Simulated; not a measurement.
## Electronic structure of C3H4AlClO3 in real space

The calculation's input:

```
crystal:
  periodic: [false, false, false]
  atoms:
    - symbol: C
      position_ang: [-0.137450, 0.981607, -1.258922]
    - symbol: C
      position_ang: [0.552011, -0.171972, -1.636856]
    - symbol: C
      position_ang: [0.900348, -1.143300, -0.696569]
    - symbol: Al
      position_ang: [-0.289361, 0.226014, 1.419632]
    - symbol: Cl
      position_ang: [0.987232, 1.209885, 2.782852]
    - symbol: O
      position_ang: [-1.797552, -0.379832, 1.911917]
    - symbol: O
      position_ang: [-0.509612, 1.265061, -0.080199]
    - symbol: O
      position_ang: [0.642527, -1.094113, 0.544126]
    - symbol: H
      position_ang: [-2.156488, -0.322626, 2.796853]
    - symbol: H
      position_ang: [-0.389427, 1.727310, -2.031934]
    - symbol: H
      position_ang: [0.825129, -0.315082, -2.681702]
    - symbol: H
      position_ang: [1.449643, -2.038053, -1.035396]
basis:
  gaussian: {orbitals: def2-SVPD}
hamiltonian: {xc: {name: PBE0}}
output: {forces: true, orbitals: {seedname: orbitals}}
```

Launched as:

```sh
dft run input.yaml --threads 2 --pin off --max-ram 6090MiB --events-out events.jsonl --progress --plain --runs-dir runs
```

Geometry: PBE0-D4/def2-SVP.

Level of theory: isolated molecule in a Gaussian basis; Kohn-Sham density functional theory, functional PBE0.

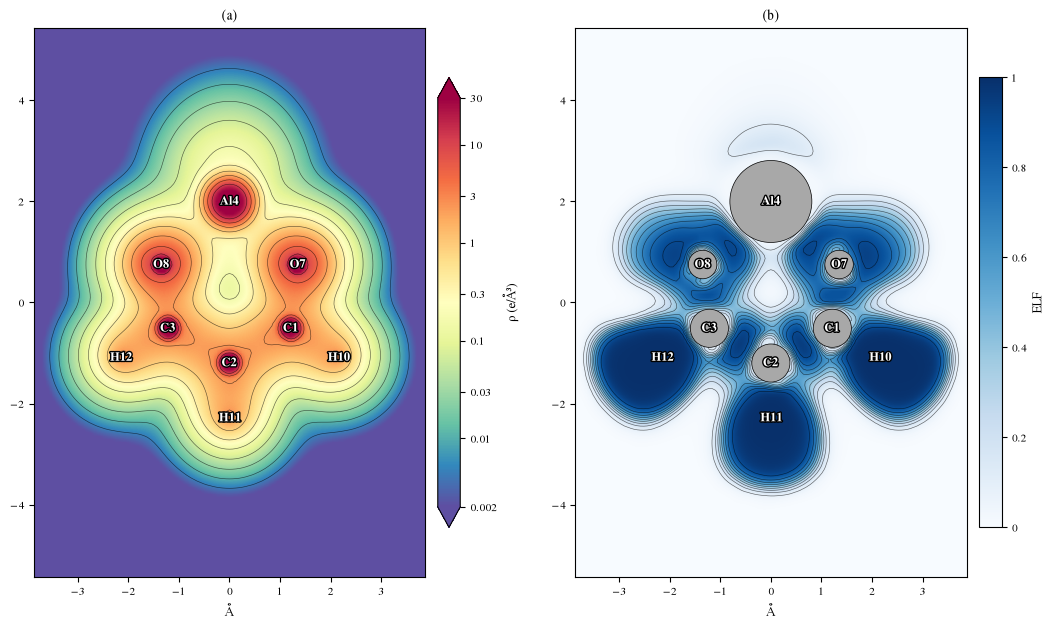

Figure 1. (a) electron density; (b) ELF on the plane of atoms C1, C2 and C3. Grey discs cover the atomic cores in the ELF map.

**What does the map show?**

The section cuts through C, Al, O and H sites.
C–O (1.27 Å): ρ at the midpoint is about 2.9 e/Å³; the ELF peaks at about 0.90 between the atoms; a polar covalent bond.
C–C (1.40 Å): ρ at the midpoint is about 2.1 e/Å³; the ELF peaks at about 0.95 between the atoms, as expected for a covalent bond.
Al–O (1.84 Å): the density is about 0.62 e/Å³ at the midpoint; the ELF peaks at about 0.90 in the valence shell of O, 0.6 Å from its nucleus, and is about 0.45 at the midpoint.
C–H (1.09 Å): ρ is about 2 e/Å³ halfway; the ELF climbs to about 1 towards the hydrogen, as it does in any bond to H: a covalent bond by its length.
The ELF also peaks beside O8 and O7, away from the bonds: lone-pair regions.

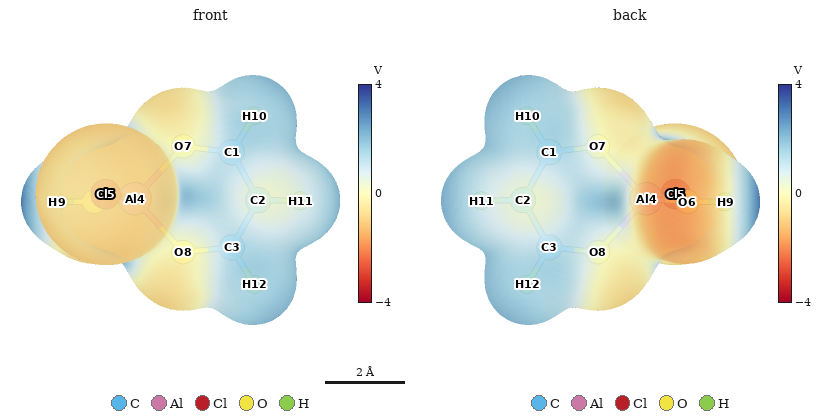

Figure 2. The molecular electrostatic potential painted on the density surface at 0.004 e/bohr³, seen from the front and from behind; the colour scale runs from red (negative) to blue (positive).

**Describe the electrostatic potential map.**

The most negative region (about −1.9 V) lies over O6, the most positive (about +2.9 V) over Al4 and H9. O6 is a likely acceptor of a hydrogen bond.

**What dipole moment does the calculation give?**

Its dipole moment is 4.44 D.

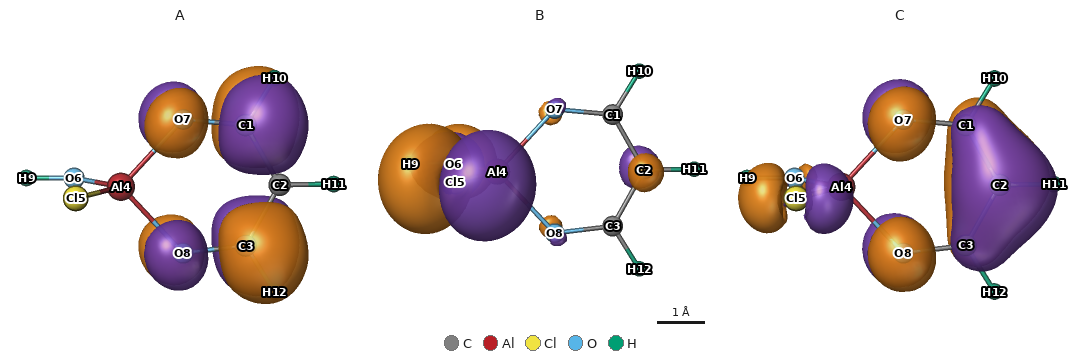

Figure 3. Three frontier orbitals at ±0.1 Å⁻³ᐟ² (orange and purple are the two phases), in no order.

**Order the three orbitals by energy and name them.**

B is the HOMO−1 (−8.70 eV). By Hirshfeld shares it lies mainly on Cl5 (about 65 %) and O6 (about 20 %); largely a lone pair of Cl5. C is the HOMO (−8.14 eV). It lies mainly on C2 (about 35 %), O7 (about 15 %), O8 (about 15 %), C1 (about 10 %), C3 (about 10 %) and Cl5 (about 10 %). A is the LUMO (−2.76 eV). It lies mainly on C1 (about 25 %), C3 (about 25 %), O7 (about 15 %), O8 (about 15 %) and C2 (about 10 %).

**What is the HOMO–LUMO gap?**

5.38 eV between the orbital energies.

The run behind this (12 atoms in its input) took 13 s on 2 threads of Arm Neoverse V1. The host was shared with other jobs. The program was a development build.
